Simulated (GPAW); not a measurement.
# Quasiparticle gap of KCl (honeycomb monolayer) in GPAW, part 2 of 2

Wanted: ground state, empty states, screening and self-energy for KCl (honeycomb monolayer).

GPAW 26.7.0; PBE and many-body steps on it, plane waves. Known limits of the many-body steps: not at the basis limit.

So far. Step 4 (Bands along the symmetry lines): The gap is 4.729 eV, as in the run before at this level. Step 5 (Empty states on the mesh, 6×6×1 mesh, 436 bands): On this mesh the gap is 4.729 eV.

## Step 6: Screening and self-energy, 6×6×1 mesh, 198 bands, screening to 48 eV

Now the one-shot GW correction: screening in the RPA, then the self-energy of the levels asked for.

This step: G0W0 on PBE, plane waves, PAW.

run.py reads:

```python
import json
import numpy as np
from gpaw.mpi import world
from gpaw.response.g0w0 import G0W0

gw = G0W0('full.gpw',
    filename='gw',
    kpts=[0, 4],
    bands=(6, 10),
    ecut=48,
    nbands=198,
    truncation='2D',
    integrate_gamma='sphere',
    q0_correction=True,
    frequencies={'type': 'nonlinear', 'domega0': 0.15, 'omega2': 15.0},
    eta=0.1,
    nblocksmax=True)
gw.calculate()
res = {mode: {k: v for k, v in r.items() if k != 'sigma_eskwn'}
       for mode, r in gw.all_results.items()}

if world.rank == 0:
    with open('result.json', 'w') as f:
        json.dump(res, f, default=lambda x: x.tolist())
```

Command:

```sh
mpirun -n 4 gpaw python run.py
```

Numbers of over 12 decimals in the logs are rounded to 6 here.

Output:

```text
Using integrator: PointIntegrator
NonLinearFrequencyDescriptor(from 0.000 to 79.704 eV, 167 points)
Nonperiodic BCs:  [False False  True]
Using integrator: PointIntegrator
NonLinearFrequencyDescriptor(from 0.000 to 79.704 eV, 167 points)
Nonperiodic BCs:  [False False  True]
Applying analytical 2D correction to W:
    Evaluating Gamma point contribution to W on a 15x15x1 grid
  ___  _ _ _
 |   || | | |
 | | || | | |
 |__ ||_____|
 |___|

BZ k-points: Symmetries present (total): 6

  [... matrices ...]
36 k-points: 6 x 6 x 1 Monkhorst-Pack grid + [1/12,1/12,0.000000]
7 k-points in the irreducible part of the Brillouin zone
       k-points in crystal coordinates                weights
   0:     0.00000000    0.00000000    0.00000000          1/36
   1:     0.16666667    0.00000000    0.00000000          6/36
   2:     0.33333333   -0.16666667    0.00000000          6/36
   3:     0.33333333    0.00000000    0.00000000          6/36
   4:     0.33333333    0.33333333    0.00000000          2/36
   5:     0.50000000    0.33333333    0.00000000         12/36
   6:     0.50000000    0.50000000    0.00000000          3/36

Distributing spins, k-points and bands (1 x 2 x 4) over 1 process
Number of blocks: 4

Quasi particle states:
k-points (IBZ indices): [0, 4]
Band range: (6, 10)
  [... matrices ...]
Computational parameters:
Plane wave cut-off: 48 eV
Number of bands: 198
Coulomb cutoff: 2D
Broadening: 0.1 eV

fxc modes: GW
Kernel: RPA
Using full-frequency real axis integration
Summing all q:

Calculating screened Coulomb potential
2D Coulomb truncation
NonLinearFrequencyDescriptor(from 0.000 to 79.704 eV, 167 points)
Removing empty qpoint cache files...

Calculating chi0 body with:
    Ground state adapter containing:
    Number of spins: 1
    Number of kpoints: 36
    Number of irreducible kpoints: 7
    Number of completely occupied states: 8
    Number of partially occupied states: 8
    Occupied states memory: 4.9833984375 M / cpu

    Linear response parametrization:
    q_c: [1.3877787807814457e-17, 1.3877787807814457e-17, 0.0]
    Number of frequency points: 167
    Planewave cutoff: 48.0
    Number of bands: 198
    Number of planewaves: 175
    Broadening (eta): 0.1
    comm.size: 4
    kncomm.size: 1
    blockcomm.size: 4

    Memory estimate of potentially large arrays:
        chi0_wGG: 19.509792 M / cpu
Integrating chi0 body.

Symmetries of q_c:
    Direct symmetries (Uq -> q): 6
    Indirect symmetries (TUq -> q): 6
In total 12 allowed symmetries.

  [... matrices ...]
7 groups of equivalent kpoints. 80.555556% reduction.

Integral kind: spectral function
Integrating chi0 head and wings.

Symmetries of q_c:
    Direct symmetries (Uq -> q): 6
    Indirect symmetries (TUq -> q): 6
In total 12 allowed symmetries.

  [... matrices ...]
7 groups of equivalent kpoints. 80.555556% reduction.

Integral kind: spectral function wings

Calculating chi0 body with:
    Ground state adapter containing:
    Number of spins: 1
    Number of kpoints: 36
    Number of irreducible kpoints: 7
    Number of completely occupied states: 8
    Number of partially occupied states: 8
[... the further q-points ...]

Results:
f:      Occupation numbers
eps:     KS-eigenvalues [eV]
vxc:     KS vxc [eV]
exx:     Exact exchange [eV]
sigma:   Self-energies [eV]
dsigma:  Self-energy derivatives
Z:       Renormalization factors
qp:      QP-energies [eV]

k-point 0 (0): (0.000, 0.000, 0.000)                GW
band       f     eps     vxc     exx   sigma  dsigma       Z      qp
                                                                   GW
   6   1.000  -4.934 -15.642 -20.144   1.533  -0.208   0.828  -7.391
   7   1.000  -4.756 -15.052 -19.612   1.493  -0.206   0.829  -7.299
   8   0.000  -0.011  -3.792  -1.444  -1.114  -0.069   0.935   1.143
   9   0.000   1.413  -3.062  -1.278  -0.736  -0.061   0.942   2.401

k-point 1 (4): (0.333, 0.333, 0.000)                GW
band       f     eps     vxc     exx   sigma  dsigma       Z      qp
                                                                   GW
   6   1.000  -4.889 -15.648 -20.169   1.522  -0.197   0.836  -7.395
   7   1.000  -4.740 -15.182 -19.741   1.507  -0.200   0.833  -7.284
   8   0.000   2.043  -5.674  -2.512  -1.357  -0.096   0.912   3.688
   9   0.000   2.297  -4.638  -1.807  -1.164  -0.083   0.924   3.836
```

Elapsed: 1.8 min, on 4 MPI ranks of Arm Neoverse V1, shared host; peak memory 1.9 GiB; 7.3 min of CPU time.

This step gave:

```
G0W0 gap on the points computed              : 8.427 eV
least direct G0W0 gap on the computed points : 8.442 eV
Z at the valence top                         : 0.8335
Z at the conduction bottom                   : 0.9351
starting gap on the mesh                     : 4.729 eV
k of the valence top                         : 0.3333, 0.3333, 0
k of the conduction bottom                   : 0, 0, 0
```

The gap on the mesh goes from 4.73 eV to 8.43 eV, a correction of +3.70 eV.

Limits: finite bands, cutoff and mesh. v1 is the top filled band, c1 the lowest empty one. Levels before and after the correction, in eV, zero at the valence-band top of each column:

```csv
,conduction bottom,valence top
Kohn-Sham,4.73,0.00
G0W0,8.43,0.00
```

```csv
,level,energy (eV)
Kohn-Sham,Γ v2,-0.194
Kohn-Sham,Γ v1,-0.016
Kohn-Sham,Γ c1,4.729
Kohn-Sham,Γ c2,6.153
Kohn-Sham,(0.333 0.333 0) v2,-0.149
Kohn-Sham,(0.333 0.333 0) v1,0.000
Kohn-Sham,(0.333 0.333 0) c1,6.783
Kohn-Sham,(0.333 0.333 0) c2,7.038
G0W0,Γ v2,-0.107
G0W0,Γ v1,-0.015
G0W0,Γ c1,8.427
G0W0,Γ c2,9.685
G0W0,(0.333 0.333 0) v2,-0.111
G0W0,(0.333 0.333 0) v1,0.000
G0W0,(0.333 0.333 0) c1,10.972
G0W0,(0.333 0.333 0) c2,11.120
```

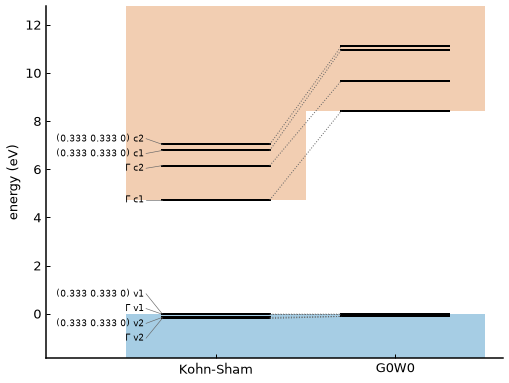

Levels before and after the correction. Shaded: valence and conduction bands.

## Step 7: Where the time went

Times are wall times on 4 MPI ranks of Arm Neoverse V1, shared host, good to a factor of about two.

```
                          step     time  share  memory (GiB)
                    relaxation     54 s    9 %           1.2
                  ground state     13 s    2 %          0.82
bands along the symmetry lines     22 s    4 %          0.86
      empty states on the mesh  6.4 min   66 %            10
     screening and self-energy  1.8 min   19 %           1.9
```

## Step 8: Results

```
PBE gap              : 4.73 eV, indirect (only 16 meV under the direct gap)
G0W0 gap on the mesh : 8.43 eV
GW settings          : 6×6×1 mesh, 198 bands, screening to 48 eV, full frequency, Hilbert transform
known limits         : not at the basis limit
```

In words: G0W0 moves the gap on the mesh from 4.73 eV to 8.43 eV (+3.70 eV), with Z of 0.83 and 0.94 at the edges. Only 2 of the mesh's irreducible points were corrected, so a valley elsewhere could overtake. The dearest step here is «empty states on the mesh». Bands and cutoff are finite, so the gap is not at the basis limit. The miss can reach some tenths of an eV and take either sign; the mesh is an error of its own. These stock PAW sets were not made for GW. In the G0W0 run levels were corrected at 2 k points alone, so a gap called «on the mesh» is the least over those, and an edge elsewhere would be missed.

[Paths, hosts, dates, memory and timing lines, banners, echoed tables and standing remarks are left out of the program output.]

[Logs are printed without paths, hosts, clocks, repeated set-up lines and the standing remarks that a program may print on its own settings, such as how far it seeks lower states.]

[Runs of the session that timed out or met a known fault of the program may be left out.]

[Hosts, paths, dates, database ids (printed as entryN), source tags and the programs' standing remarks are cut or masked in the printed files.]
